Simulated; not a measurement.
# Lattice dynamics of (BP)1(GaN)2 [001] superlattice, started as zinc blende, part 2 of 2

Task: relax (BP)1(GaN)2 [001] superlattice, started as zinc blende, then find its harmonic phonons.

DFT PBEsol, scalar-relativistic, plane waves, PAW.

So far. Step 4 (Tight relaxation): The largest force component left is 0.39 meV/Å and the pressure is -0.001 GPa, within the tolerances set. The cell now holds 11.60 Å³/atom. The relaxed cell has a, b, c = 3.098, 3.216, 13.970 Å (conventional setting).

The structure was built from a prototype and need not be the compound's stable phase.

## (5) Modes at Γ

The zone centre is the only wavevector solved here; it holds the modes that light can see, as far as symmetry allows. No field response is asked, since the mesh shows no gap.

Contents of input.yaml:

```yaml
crystal:
  lattice:
    - [2.2743447456, 2.2743447456, 0.0]
    - [-2.1909136356, 2.1909136356, 0.0]
    - [2.2326291906, 0.041715555, 6.9850490577]
  atoms:
    - { symbol: B, position: [0.017015945, -0.017015945, -0.03403189] }
    - { symbol: Ga, position: [0.3193839703, 0.6806160297, 0.3612320594] }
    - { symbol: Ga, position: [0.657009363, 0.342990637, 0.6859812739] }
    - { symbol: "N", position: [0.7408778589, 0.7591221411, 0.5182442822] }
    - { symbol: "N", position: [0.0773090233, 0.4226909767, 0.8453819533] }
    - { symbol: P, position: [0.4384038394, 0.0615961606, 0.1231923212] }
kpoints:
  mp_grid: { grid: [12, 12, 12] }
hamiltonian:
  xc: pbesol
scf:
  occupations: { method: methfessel_paxton, width: 0.2 }
output:
  eigenvalues: true
phonons:
  method: dfpt
```

On the command line:

```
$ dft run input.yaml --threads 8 --pin off --max-ram 14336MiB --backend cpu --events-out ev --progress --plain --runs-dir out
```

Numbers of over 12 decimals in the logs are rounded to 6 here.

The log of the run:

```text
Warning: crystal.symmetry: narrowed to the stabiliser of the run's FFT grids — unitary ops 4 → 1. A phonons.method: dfpt run fills in the rows of the dynamical matrix that it does not solve by its symmetry operations, which is exact only for operations that map its FFT grids onto themselves: filled in by any other, the frequencies could depend on the order in which like atoms are typed, or, by more than the grids' own error, on where the crystal sits among the grids' points. Excluded: 3 operations. The run can therefore solve more perturbations, solve them on more k-points, or both, and cost more. [rest of the remark cut]
[...]
Crystal: 6 atoms, lattice volume = 69.612 Å³
Basis set: ecut = 420 eV, 1375 PW (Γ), exchange–correlation on 48×48×100 points (8 copies of the dense FFT grid, shifted against one another)
Bands: 28, of which v1, the nominal top of the filled ones, is band 22 counted from 1 (21 counted from 0)
Symmetry: 4 space group operations
k-points: 868 of 1728 (irreducible under 1 space group operation, time reversal used)
[...]
SCF iter   1: F=—  HF=-9137.590881 eV  |F-HF|=—  |Δ(HF+E_count)|=         —  Δρ=1.20e-2  dr2=1.19e-1  ethr=1.77e-3  ⟨swp⟩=6.0  Hψ=108318  notcnv=0
[...]
SCF iter  14: F=-9137.560663 eV  HF=-9137.560663 eV  |F-HF|=3.64e-12  |Δ(HF+E_count)|=  9.09e-12  S|Δr|=    0.00e0  Δρ=8.05e-8  dr2=6.65e-12  ethr=1.00e-12  ⟨swp⟩=10.3  Hψ=140764  notcnv=0
SCF 1 converged in 14 iterations: F = -9137.560663 eV  dr2 = 6.65e-12
[...]
DFPT response loops at Γ: preconditioner auto → Kerker (q_TF=auto, 2.527 Å⁻¹) (partly filled bands, converged f_vac=0.000); β = 1.00, the filter's whole step (`scf.mixing.beta` (0.50) is not read by the response loops under this deck's `scf.mixing.preconditioner`; to damp them name `kerker` or `kerker_dos`, under which they read `scf.mixing.beta`, and type it under 1.00, their step now; both keys bind the ground state too); Broyden in place of MSR1
SCF converged after 14 iterations
[...]
Free energy (F): -9137.560663 eV
[...]
Internal energy: -9137.561262 eV  (E = F + TS)
E sigma→0 (E₀):  -9137.560813 eV
Entropy (-TS):   0.000599 eV (0.100 meV/atom)
Fermi energy:    11.527609 eV
[...]
--- Band table (eV; the first three rows and the last of 868) ---
  k-point 0: bands = [... 18 lower, 7.5312, 9.0664, 9.6697, 10.7247, 11.3942, 11.8488, 13.8167, 14.6491, ... 2 higher]
  k-point 1: bands = [... 18 lower, 7.5399, 8.9579, 9.6458, 10.7872, 11.3806, 11.8713, 13.8055, 14.6772, ... 2 higher]
  k-point 2: bands = [... 18 lower, 7.5634, 8.6846, 9.5800, 10.9155, 11.3430, 11.9451, 13.7755, 14.7565, ... 2 higher]
  k-point 867: bands = [... 18 lower, 5.2716, 5.3340, 6.3235, 6.4025, 11.7112, 13.3129, 13.4358, 14.3454, ... 2 higher]
--- Phonons (Γ-DFPT): 18 representative perturbations + reference, on 868 of 1728 k-points (Σ response iterations 66) ---
  ASR residual: 8.203e-5 → 0.000e0 eV/Å²; symmetrization residual: 2.017e-6 eV/Å²
  The last average, over the group as it would stand without the narrowing to the FFT grids, took up to 5.502e-6 eV/Å² of the zone centre's force constants
  ASR residual per site (eV/Å²): 1.54e-5 3.61e-5 3.21e-5 7.63e-6 8.20e-5 1.34e-5
  Γ frequencies (cm⁻¹): -302.57 0.00 0.00 0.00 142.18 150.95 221.01 264.37 284.20 365.40 379.36 556.47 567.52 581.95 596.43 616.46 782.43 801.56
  non-analytic LO–TO correction: not included (Born effective charges unavailable; polar crystals: no LO–TO splitting at Γ)
```

Wall time 6.6 min (8 threads of Arm Neoverse V2, shared host); peak memory 6 GiB.

Reading the cycles: dr2 is the Hartree energy of the density residual (eV), the measure of convergence; HF is the Harris–Foulkes estimate of the energy, which meets the free energy F at convergence.

This step gave:

| Property | Result |
| --- | --- |
| sum-rule residual before enforcement | 8.20e-5 eV/Å² |
| point group | mm2 |
| highest optical mode at the zone centre (no LO-TO term) | 801.6 cm⁻¹ |
| lowest optical zone-centre mode | -302.6 cm⁻¹ |

Patterns of degenerate modes are one choice out of their space. Modes at Γ, with each element's share of the kinetic energy (negative means imaginary):

```csv
mode,frequency (cm⁻¹),symmetry,B %,Ga %,N %,P %
1,-302.6,B1,67,1,32,0
2,0.0,acoustic,5,67,13,15
3,0.0,acoustic,5,67,13,15
4,0.0,acoustic,5,67,13,15
5,142.2,B1,3,83,5,9
6,150.9,B2,4,81,8,7
7,221.0,B2,13,33,0,54
8,264.4,B1,19,22,49,10
9,284.2,A1,0,93,2,5
10,365.4,A1,13,28,12,47
11,379.4,B1,6,16,11,66
12,556.5,B1,0,11,88,0
13,567.5,B2,0,12,87,1
14,582.0,A1,5,7,61,26
15,596.4,B2,5,8,81,6
16,616.5,A1,9,5,84,2
17,782.4,A1,68,0,28,5
18,801.6,B2,74,0,10,16
```

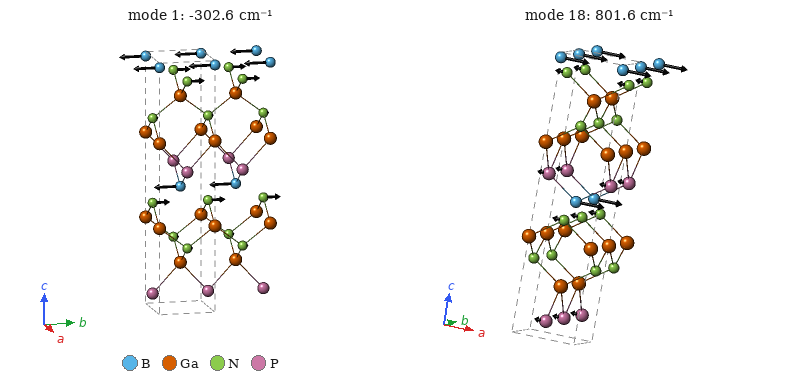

Displacement patterns of modes 1 and 18 at Γ; arrows are exaggerated. Bonds to atoms that aren't drawn are left out. 1×2×1 conventional cells are drawn. Some periodic images of atoms are drawn too.

Before it was imposed, the acoustic sum rule was missed by 8.2e-5 eV/Å². Small misses are needed for a sound result but don't prove that mesh and cutoff are converged. The lowest optical mode is imaginary, 302.6i cm⁻¹, so the energy falls along it.

## (6) Another isotope, element B, natural mass 10.81 amu

An isotope changes the mass and not the force constants, so no new electronic calculation is needed; the shifts show which modes move this element.

The same force constants with the mass of B changed from 10.810 to 10.013 u (phonopy, no LO-TO term). Both lists are sorted by frequency; levels can cross, so a row need not hold one and the same mode. Modes under 3 cm⁻¹ are left out. Isotope shifts, by row:

```
    q  rank  natural mass (cm⁻¹)  changed mass (cm⁻¹)
0 0 0     1               -302.6               -310.4
0 0 0     5                142.2                142.3
0 0 0     6                150.9                151.1
0 0 0     7                  221                222.1
0 0 0     8                264.4                266.3
0 0 0     9                284.2                284.2
0 0 0    10                365.4                367.2
0 0 0    11                379.4                380.3
0 0 0    12                556.5                556.5
0 0 0    13                567.5                567.5
0 0 0    14                  582                  583
0 0 0    15                596.4                597.4
0 0 0    16                616.5                618.4
0 0 0    17                782.4                803.5
0 0 0    18                801.6                  825
```

A mode of this element alone would shift by +3.90 %. The highest zone-centre frequency without the field goes from 801.6 to 825.0 cm⁻¹ (+2.9 %).

## (7) Another isotope, element Ga, natural mass 69.723 amu

The same for Ga, from 69.72 to 70.92 u.

A mode of this element alone would shift by -0.85 %. The highest zone-centre frequency without the field goes from 801.6 to 801.5 cm⁻¹ (-0.0 %).

## (8) Isotope substitution, element N, natural mass 14.007 amu

The same for N, from 14.01 to 15.00 u.

A mode of this element alone would shift by -3.37 %. The highest zone-centre frequency without the field goes from 801.6 to 799.1 cm⁻¹ (-0.3 %).

## (9) Outcome

```yaml
space_group_after_relaxation_within_0p01_a: Imm2
volume_per_atom: 11.6 Å³
electronic_character: no gap on this mesh
highest_optical_mode_at_the_zone_centre_no_lo_to_term: 802 cm⁻¹
lowest_optical_zone_centre_mode: -303 cm⁻¹
imaginary_modes_at_gamma_the_only_wavevector_solved: yes
```

In words: A zone-centre mode is imaginary (302.6i cm⁻¹), so this structure is not a minimum of the energy. The optical modes at Γ span -303 to 802 cm⁻¹ (negative means imaginary). No dispersion was computed. The highest mode in this list at Γ, 801.6 cm⁻¹, is mostly motion of B (74 % of the kinetic energy). With no gap, or one that is small against the smearing, the frequencies hang on the k mesh and the smearing, most of all near Kohn anomalies. The starting cell was built on a prototype and not taken from a measurement, so the phase need not exist. These are harmonic frequencies at zero temperature: anharmonic shifts, linewidths and thermal expansion are left out.

[Logs are printed without paths, hosts, clocks, repeated set-up lines and the standing remarks that a program may print on its own settings, such as how far it seeks lower states.]

[Hosts, paths, dates, database ids (printed as entryN), source tags and the programs' standing remarks are cut or masked in the printed files.]
